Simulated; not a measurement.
**B2As: one candidate structure**

Where does B2As go from the start given, Fe2P type (P-62m, No. 189)?

Program: an electronic-structure code. Level of theory: DFT PBE, scalar-relativistic, plane waves, PAW. These are calculated values, not measurements.

## 1. Starting point

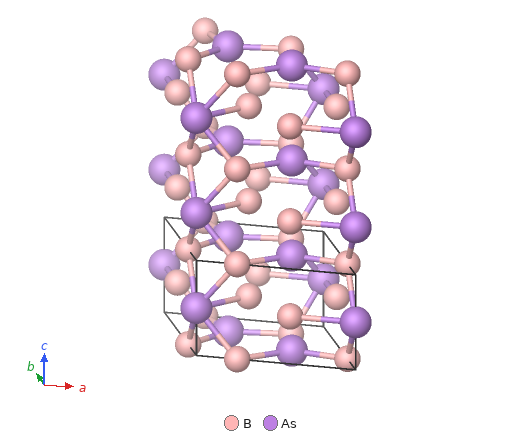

Start, viewed slightly off an axis; boron pink, arsenic purple. 1×1×3 cells are drawn. Atoms on the faces are drawn again on the opposite ones.

As a file:

```cif
data_structure
_symmetry_space_group_name_H-M 'P-62m'
_symmetry_Int_Tables_number 189
_cell_length_a 5.5696
_cell_length_b 5.5696
_cell_length_c 3.2572
_cell_angle_alpha 90.000
_cell_angle_beta 90.000
_cell_angle_gamma 120.000
_cell_volume 87.50
loop_
_atom_site_label
_atom_site_type_symbol
_atom_site_symmetry_multiplicity
_atom_site_Wyckoff_symbol
_atom_site_fract_x
_atom_site_fract_y
_atom_site_fract_z
_atom_site_occupancy
B1 B 3 f 0.25601 0.00000 0.00000 1
B2 B 3 g 0.58901 0.00000 0.50000 1
As1 As 2 c 0.33333 0.66667 0.00000 1
As2 As 1 b 0.00000 0.00000 0.50000 1
```

## 2. A first look at the start

Input file input.yaml:

```yaml
crystal:
  lattice:
    - [5.5696114619, 0.0, 0.0]
    - [-2.784805731, 4.8234250153, 0.0]
    - [0.0, 0.0, 3.2572326741]
  atoms:
    - { symbol: B, position: [0.256005, 0.0, 0.0] }
    - { symbol: B, position: [0.743995, 0.743995, 0.0] }
    - { symbol: B, position: [0.0, 0.256005, 0.0] }
    - { symbol: B, position: [0.589005, 0.0, 0.5] }
    - { symbol: B, position: [0.410995, 0.410995, 0.5] }
    - { symbol: B, position: [0.0, 0.589005, 0.5] }
    - { symbol: As, position: [0.3333333333, 0.6666666667, 0.0] }
    - { symbol: As, position: [0.6666666667, 0.3333333333, 0.0] }
    - { symbol: As, position: [0.0, 0.0, 0.5] }
basis:
  ecutwfc: 420
kpoints:
  mp_grid: { grid: [6, 6, 6] }
hamiltonian:
  xc: pbe
scf:
  occupations: { method: gaussian, width: 0.1 }
  lower_state_search: "off"
output:
  forces: true
  stress: true
  eigenvalues: true
```

Launch:

```
$ dft run input.yaml --threads 1 --pin off --max-ram 2560MiB --backend cpu --events-out ev --progress --plain --runs-dir out
```

Output, shortened:

```text
Warning: RAYON_NUM_THREADS=1 ignored (pool sized by the plan → 1); use --threads N
[...]
Pseudopotentials: kind: paw
Pseudopotential: B, paw, valence charge 3, recommended cutoff 420 eV (normal), B.paw
Pseudopotential: As, paw, valence charge 15, recommended cutoff 420 eV (normal), As.paw
Functional definition: PBE
[...]
Crystal: 9 atoms, lattice volume = 87.504 Å³
Basis set: ecut = 420 eV, 1703 PW (Γ), exchange–correlation on 80×80×48 points (8 copies of the dense FFT grid, shifted against one another)
Bands: 41, of which v1, the nominal top of the filled ones, is band 32 counted from 1 (31 counted from 0)
Symmetry: 12 space group operations
Space group: P-62m (ITA 189), of the structure as read, at distance tolerance 4.4e-5 Å
[...]
Entropy (-TS):   -0.012796 eV (-1.422 meV/atom)
Fermi energy:    14.297246 eV
[...]
--- Forces (eV/Å), atoms counted from 1 ---
  atom   1  B      0.88268630     0.00000000     0.00000000
  atom   2  B     -0.44134315    -0.76442876     0.00000000
  atom   3  B     -0.44134315     0.76442876     0.00000000
  atom   4  B     -0.41721173    -0.00000000    -0.00000000
  atom   5  B      0.20860587     0.36131596     0.00000000
  atom   6  B      0.20860587    -0.36131596     0.00000000
  atom   7  As     0.00000000     0.00000000    -0.00000000
  atom   8  As     0.00000000     0.00000000    -0.00000000
[...]
--- Stress (GPa, compression-positive) ---
       25.976571       0.000000       0.000000
        0.000000      25.976571      -0.000000
        0.000000      -0.000000      19.614887
  P = ⅓ Tr σ = 23.8560 GPa (238.560 kbar)
--- Band table (eV; the first three rows and the last of 28) ---
[...]
```

Wall time 4.3 s (1 thread of Intel Xeon 6975P-C (Granite Rapids), shared host); peak memory 0.38 GiB.

From the probe: pressure 23.9 GPa, largest force 0.88 eV/Å, gap on this mesh none (metal). Stress or forces are large, so a loose relaxation on a coarse mesh comes first.

[end of part 1 of 4]
